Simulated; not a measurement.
## CdTe: single-point calculation

CdTe (F-43m, 2 atoms in the cell), computed with DFT PBE, spin-orbit coupling, plane waves, PAW.

Figures and captions count atoms from 1; the log counts them from 0 in places.

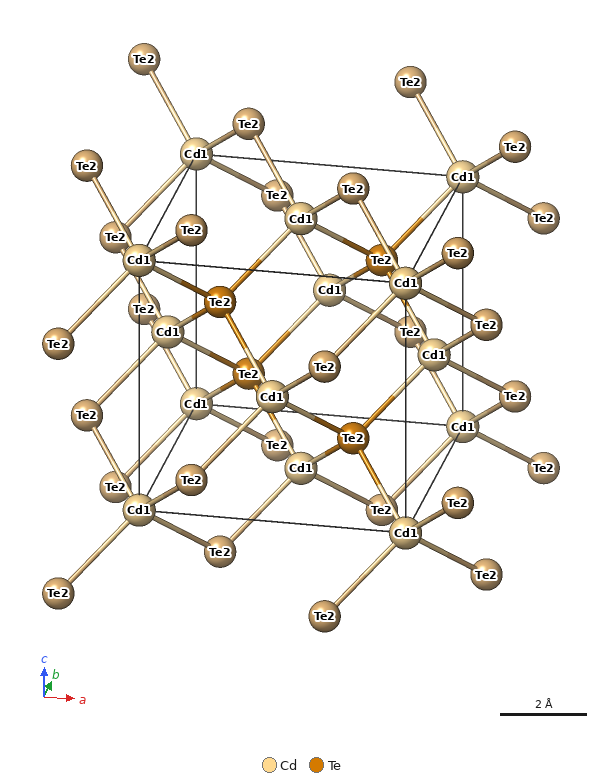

Figure 1. The structure (ball-and-stick view of the cell 4 times as large as that of the calculation, set on its symmetry axes, seen at an oblique angle; neighbours outside the cell are drawn fainter; atoms are numbered from 1 in the order of the input). Near neighbours in the crystal (not all of them lie inside the picture): Cd has 4 Te at 2.78 Å; Te has 4 Cd at 2.78 Å.

**The input**
```yaml
crystal:
  lattice:
    - [0.0, 3.2049986979, 3.2049986979]
    - [3.2049986979, 0.0, 3.2049986979]
    - [3.2049986979, 3.2049986979, 0.0]
  atoms:
    - { symbol: Cd, position: [0.0, 0.0, 0.0] }
    - { symbol: Te, position: [0.25, 0.25, 0.25] }
basis:
  ecutwfc: 420
  ecutrho_ratio: 4
kpoints:
  mp_grid: { grid: [8, 8, 8] }
hamiltonian:
  xc: pbe
scf:
  occupations: { method: gaussian, width: 0.05 }
output:
  forces: true
  stress: true
  eigenvalues: true
  populations: true
  eigenstates:
    kpoints:
      - [0.0, 0.0, 0.0]
      - [0.0, 0.006121097, 0.006121097]
      - [0.0, -0.006121097, -0.006121097]
      - [0.006121097, 0.0, 0.006121097]
      - [-0.006121097, 0.0, -0.006121097]
      - [0.006121097, 0.006121097, 0.0]
      - [-0.006121097, -0.006121097, 0.0]
      - [0.004328269, 0.004328269, 0.008656538]
      - [-0.004328269, -0.004328269, -0.008656538]
      - [0.004328269, 0.008656538, 0.004328269]
      - [-0.004328269, -0.008656538, -0.004328269]
      - [0.008656538, 0.004328269, 0.004328269]
      - [-0.008656538, -0.004328269, -0.004328269]
      - [0.007068034, 0.007068034, 0.007068034]
      - [-0.007068034, -0.007068034, -0.007068034]
      - [0.0, 0.0, 0.0]
      - [0.0, 0.006121097, 0.006121097]
      - [0.0, -0.006121097, -0.006121097]
      - [0.006121097, 0.0, 0.006121097]
      - [-0.006121097, 0.0, -0.006121097]
      - [0.006121097, 0.006121097, 0.0]
      - [-0.006121097, -0.006121097, 0.0]
      - [0.004328269, 0.004328269, 0.008656538]
      - [-0.004328269, -0.004328269, -0.008656538]
      - [0.004328269, 0.008656538, 0.004328269]
      - [-0.004328269, -0.008656538, -0.004328269]
      - [0.008656538, 0.004328269, 0.004328269]
      - [-0.008656538, -0.004328269, -0.004328269]
      - [0.007068034, 0.007068034, 0.007068034]
      - [-0.007068034, -0.007068034, -0.007068034]
    de_dk: true
    e_range: [-0.9026439269374, 0.8998056478819]
magnetization:
  noncollinear: true
  spin_orbit: true
```

Hardware: 4 threads of Intel Xeon (Sapphire Rapids), 32 GiB of memory available, shared host.

Launched with:
```bash
dft run input.yaml --threads 4 --pin off --max-ram 9216MiB --backend cpu --events-out ev --progress --plain --runs-dir out
```

**What the program printed**
```
Engine: dft, x86_64-unknown-linux-gnu
Pseudopotentials: kind: paw_fr
Pseudopotential: Cd, paw_fr, valence charge 20, recommended cutoff 420 eV (normal), Cd.paw#standard-fr
Pseudopotential: Te, paw_fr, valence charge 16, recommended cutoff 420 eV (normal), Te.paw#standard-fr
Functional definition: PBE
  parameter kappa = 0.804
  parameter beta = 0.06672455060314922
  exchange = pbe_x(kappa = kappa, mu = beta*pi^2/3)
  correlation = pbe_c(beta = beta)
non-collinear run that drives no moment, with spin-orbit: no starting moment large enough to seed its density (crystal.atoms[].spin), no starting occupations that ask for one, no magnetisation constraint and no magnetic field, so the semilocal B_xc is pinned to zero
Crystal: 2 atoms, lattice volume = 65.844 Å³
Basis set: ecut = 420 eV, 1243 PW (Γ), exchange–correlation on 64×64×64 points (8 copies of the dense FFT grid, shifted against one another)
Bands: 44, of which v1, the nominal top of the filled ones, is band 36 counted from 1 (35 counted from 0)
Symmetry: 24 space group operations + 24 with time reversal
Magnetic group: BNS 216.75 (UNI 1577), of the structure as read, at distance tolerance 4.0e-5 Å
k-points: 29 of 512 (time reversal used)
Projection manifold: j_resolved (fully-relativistic pseudo-atomic orbitals)
Non-local potential: Cd, projectors of the file, l = 0: 3, l = 1: 4, l = 2: 4, l = 3: 2
Non-local potential: Te, projectors of the file, l = 0: 2, l = 1: 4, l = 2: 4, l = 3: 4
PAW form: soft (Blöchl's): semilocal exchange-correlation on the pseudo side does not see the compensation charge
PAW one-centre angular grid: Cd, 590 points (default); XC on 64 Gauss nodes
PAW one-centre angular grid: Te, 590 points (default); XC on 64 Gauss nodes
Initial density: superposition of atomic densities (chi_scale 0.1, normalization cell, long waves kept (reshape's long-wave potential 0.00 eV rms))
Initial wavefunctions: pseudopotential atomic-orbital guess
Functional: x = pbe(κ = 0.804, μ = 0.2195149727645171), c = pbe(β = 0.06672455060314922)
SCF iter   1: F=—  HF=-15240.706523 eV  |F-HF|=—  |Δ(HF+E_count)|=         —  Δρ=2.29e-2  dr2=2.36e-1  dr2_m=0.00e0 (ungated)  ethr=3.10e-3  |M|=0.00e0 ∫|m|=0.00e0 μB  |m|>n=0.0e0 m-floor=0.0e0 τ_xc=0.0e0  β_m=0.30  ⟨swp⟩=10.2  Hψ=6989  notcnv=0  defer=3
preconditioner: auto → none  [insulator: Δε(μ)=0.557 eV  Ē_g=11.724 eV  σ=0.050 eV  W_gap=1.00  n_scr=14 (ndim 8)  ℏωp=19.4 eV  f_vac=0.142  D(μ)=0.00/eV (n_scr^D=0)  ε∞_Penn≈3.7]
SCF iter   2: F=—  HF=-15240.665518 eV  |F-HF|=—  |Δ(HF+E_count)|=   4.10e-2  Δρ=1.29e-2  dr2=7.55e-2  dr2_m=0.00e0 (ungated)  ethr=6.55e-4  |M|=0.00e0 ∫|m|=0.00e0 μB  |m|>n=0.0e0 m-floor=0.0e0 τ_xc=0.0e0  β_m=0.46  ⟨swp⟩=3.0  Hψ=2045  notcnv=0  defer=98
SCF iter   3: F=—  HF=-15240.659329 eV  |F-HF|=—  |Δ(HF+E_count)|=   6.19e-3  Δρ=4.09e-3  dr2=6.95e-3  dr2_m=0.00e0 (ungated)  ethr=2.10e-4  |M|=0.00e0 ∫|m|=0.00e0 μB  |m|>n=0.0e0 m-floor=0.0e0 τ_xc=0.0e0  β_m=0.51  ⟨swp⟩=3.0  Hψ=1877  notcnv=0  defer=98
SCF iter   4: F=—  HF=-15240.659668 eV  |F-HF|=—  |Δ(HF+E_count)|=   3.39e-4  Δρ=6.14e-4  dr2=8.89e-5  dr2_m=0.00e0 (ungated)  ethr=1.93e-5  |M|=0.00e0 ∫|m|=0.00e0 μB  |m|>n=0.0e0 m-floor=0.0e0 τ_xc=0.0e0  β_m=0.56  ⟨swp⟩=2.6  Hψ=2015  notcnv=0  defer=98
SCF iter   5: F=—  HF=-15240.659729 eV  |F-HF|=—  |Δ(HF+E_count)|=   6.12e-5  Δρ=1.83e-4  dr2=7.88e-6  dr2_m=0.00e0 (ungated)  ethr=2.47e-7  |M|=0.00e0 ∫|m|=0.00e0 μB  |m|>n=0.0e0 m-floor=0.0e0 τ_xc=0.0e0  β_m=0.65  ⟨swp⟩=2.2  Hψ=1798  notcnv=0  defer=98
SCF iter   6: F=—  HF=-15240.659734 eV  |F-HF|=—  |Δ(HF+E_count)|=   4.53e-6  Δρ=2.30e-5  dr2=2.51e-7  dr2_m=0.00e0 (ungated)  ethr=2.19e-8  |M|=0.00e0 ∫|m|=0.00e0 μB  |m|>n=0.0e0 m-floor=0.0e0 τ_xc=0.0e0  β_m=0.72  ⟨swp⟩=2.0  Hψ=1986  notcnv=0  defer=98
SCF iter   7: F=—  HF=-15240.659733 eV  |F-HF|=—  |Δ(HF+E_count)|=   2.19e-7  Δρ=3.67e-6  dr2=1.31e-8  dr2_m=0.00e0 (ungated)  ethr=6.97e-10  |M|=0.00e0 ∫|m|=0.00e0 μB  |m|>n=0.0e0 m-floor=0.0e0 τ_xc=0.0e0  β_m=0.76  ⟨swp⟩=2.0  Hψ=1998  notcnv=0  defer=98
SCF iter   8: F=—  HF=-15240.659733 eV  |F-HF|=—  |Δ(HF+E_count)|=   9.98e-9  Δρ=6.52e-7  dr2=1.70e-10  dr2_m=0.00e0 (ungated)  ethr=3.64e-11  |M|=0.00e0 ∫|m|=0.00e0 μB  |m|>n=0.0e0 m-floor=0.0e0 τ_xc=0.0e0  β_m=0.87  ⟨swp⟩=2.0  Hψ=1700  notcnv=0  defer=98
SCF iter   9: F=-15240.659733 eV  HF=-15240.659733 eV  |F-HF|=7.28e-12  |Δ(HF+E_count)|=  3.66e-10  Δρ=1.27e-7  dr2=7.08e-12  dr2_m=0.00e0 (ungated)  ethr=1.00e-12  |M|=0.00e0 ∫|m|=0.00e0 μB  |m|>n=0.0e0 m-floor=0.0e0 τ_xc=0.0e0  ⟨swp⟩=12.8  Hψ=7044  notcnv=0
SCF 1 converged in 9 iterations: F = -15240.659733 eV  dr2 = 7.08e-12
  greatest PAW one-centre occupation: 1.000 electrons in one spin orbital (limit 2), on the Cd atom at site 0 (counted from 0), in its partial waves of l = 0
```

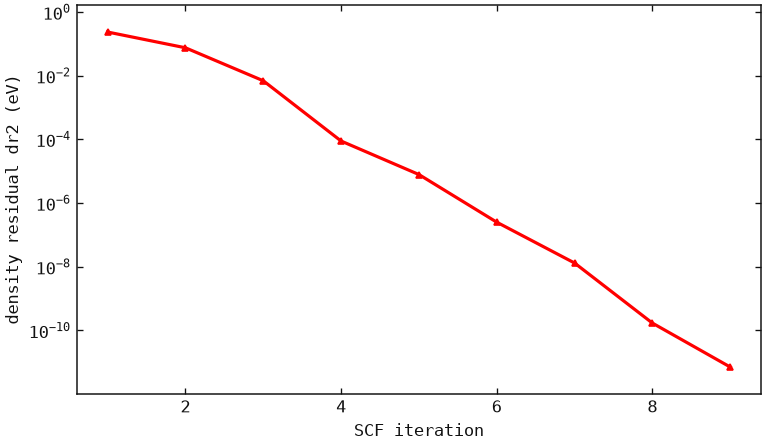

Figure 2. Convergence of the self-consistent field: density residual dr2 against the SCF iteration. The residual falls at every step.

```
NSCF: frozen V_eff on 30 k-points
SCF converged after 9 iterations
Magnetization: |M| = 0.0000 μB,  M = (+0.0000, +0.0000, +0.0000) μB
Absolute magnetization: 0.0000 μB (∫|m|)
  site 0: m = (+0.0000, +0.0000, +0.0000) μB, |m| = 0.0000 μB  (R = 1.14 Å)
  site 1: m = (+0.0000, +0.0000, +0.0000) μB, |m| = 0.0000 μB  (R = 1.14 Å)
Free energy (F): -15240.659733 eV
Harris-Foulkes:  -15240.659733 eV  (|F-HF|=7.28e-12)
Internal energy: -15240.659733 eV  (E = F + TS)
E sigma→0 (E₀):  -15240.659733 eV
Fermi energy:    8.518465 eV
--- Per-component energies (eV) ---
  E_band       = -776.395801
  E_kinetic    = 686.865519
  E_local      = -5346.195810  (includes V_loc(G=0)·N_el)
  E_nonlocal   = -278.188756
  E_hartree    = 2703.716990
  E_xc         = -301.818032
  E_vxc        = -326.777853  (∫ρ·V_xc dr)
  E_paw        = -8750.292532  (= ΣΔE_a)
  E_vpaw       = -919.532838  (= ΣTr[D̂ρ^β])
  E_aug_tail   = -0.000205  (compensation charges beyond the density's cutoff)
  E_ewald      = -3954.746908
  E_smearing   = -0.000000  (= −TS)
  E_closure    = -0.000000  (closes the sum)
  Σ components = -15240.659733   (vs F -15240.659733, Δ=0.00e0)
--- Forces (eV/Å), atoms counted from 1 ---
  atom   1  Cd     0.00000000    -0.00000000    -0.00000000
  atom   2  Te    -0.00000000     0.00000000     0.00000000
  max |Σ_I F_I| component: 1.47e-16 eV/Å
--- Stress (GPa, compression-positive) ---
        4.241038       0.000000       0.000000
       -0.000000       4.241038       0.000000
       -0.000000       0.000000       4.241038
  P = ⅓ Tr σ = 4.2410 GPa (42.410 kbar)
--- Band table (eV; the first three rows and the last of 29) ---
  k-point 0: bands = ["-94.2334", "-94.2334", "-59.3455", "-59.3455", "-53.5252", "-53.5252", "-53.5252", "-53.5252", "-28.9856", "-28.9856", "-28.9856", "-28.9856", "-27.5260", "-27.5260", "-27.5200", "-27.5200", "-27.5200", "-27.5200", "-3.4149", "-3.4149", "-0.7572", "-0.7572", "-0.7572", "-0.7572", "-0.2246", "-0.2246", "0.0128", "0.0128", "0.0128", "0.0128", "7.3507", "7.3507", "8.2158", "8.2158", "8.2158", "8.2158", "8.8183", "8.8183", "12.2916", "12.2916", "12.6455", "12.6455", "12.6455", "12.6455"]
  k-point 1: bands = ["-94.2334", "-94.2334", "-59.3456", "-59.3456", "-53.5253", "-53.5253", "-53.5253", "-53.5253", "-28.9856", "-28.9855", "-28.9855", "-28.9855", "-27.5260", "-27.5260", "-27.5200", "-27.5200", "-27.5200", "-27.5199", "-3.3522", "-3.3522", "-0.7635", "-0.7429", "-0.7255", "-0.7255", "-0.2003", "-0.2003", "0.0073", "0.0151", "0.0151", "0.0332", "6.5912", "6.5912", "7.5714", "7.5714", "8.0546", "8.0703", "9.6941", "9.6941", "12.4722", "12.4722", "12.6902", "12.6902", "12.8674", "12.8747"]
  k-point 2: bands = ["-94.2334", "-94.2334", "-59.3456", "-59.3456", "-53.5253", "-53.5253", "-53.5253", "-53.5253", "-28.9856", "-28.9855", "-28.9855", "-28.9855", "-27.5259", "-27.5259", "-27.5201", "-27.5201", "-27.5199", "-27.5198", "-3.2004", "-3.2004", "-0.7593", "-0.7302", "-0.6323", "-0.6323", "-0.1425", "-0.1425", "0.0219", "0.0544", "0.0544", "0.0586", "5.0977", "5.0977", "7.2070", "7.2070", "7.7323", "7.7526", "9.9896", "9.9896", "12.9850", "12.9850", "13.2065", "13.2148", "13.3760", "13.3760"]
  k-point 28: bands = ["-94.2334", "-94.2334", "-59.3456", "-59.3456", "-53.5253", "-53.5253", "-53.5253", "-53.5253", "-28.9855", "-28.9855", "-28.9854", "-28.9852", "-27.5257", "-27.5256", "-27.5200", "-27.5198", "-27.5198", "-27.5197", "-2.8768", "-2.8505", "-0.6707", "-0.6410", "-0.6246", "-0.3152", "-0.0596", "-0.0223", "0.0458", "0.0724", "0.4890", "0.6314", "3.4531", "3.7126", "5.1839", "5.6429", "5.6429", "5.6669", "12.0720", "12.4792", "12.6057", "12.6692", "13.4460", "13.6336", "14.2228", "14.2589"]
--- Löwdin populations: 2 sites ---
  site symbol       q [e]
     0     Cd     18.8477
     1     Te     16.9289
  spilling = 0.006208 (of n_electrons = 36.000000)
```

**File populations.tsv**
```
# site	symbol	l	j	q
# orbitals = lowdin
# n_electrons = 36.000000
# spilling = 0.006208
0	Cd	0_4S	0.5	1.995694
0	Cd	0_5S	0.5	0.871889
0	Cd	1_4P	0.5	1.999728
0	Cd	1_4P	1.5	3.999440
0	Cd	2_4D	1.5	3.992921
0	Cd	2_4D	2.5	5.987979
1	Te	0_5S	0.5	1.891929
1	Te	1_5P	0.5	1.725843
1	Te	1_5P	1.5	3.311892
1	Te	2_4D	1.5	3.999712
1	Te	2_4D	2.5	5.999498
```

**Key numbers**

- outcome: converged
- space group (tolerance 0.01 Å): F-43m (216)
- electrons treated: 36
- free energy: −15240.6597 eV
- Fermi energy: 8.518 eV
- gap on the k-point mesh: 0.60 eV
- net moment of the cell: 0.00 μB
- integrated absolute moment: 0.00 μB
- pressure: 4.24 GPa
- largest force (length of the vector): under 0.001 eV/Å
- wall time: 10 s (CPU time 36 s)
- peak memory: 0.72 GiB
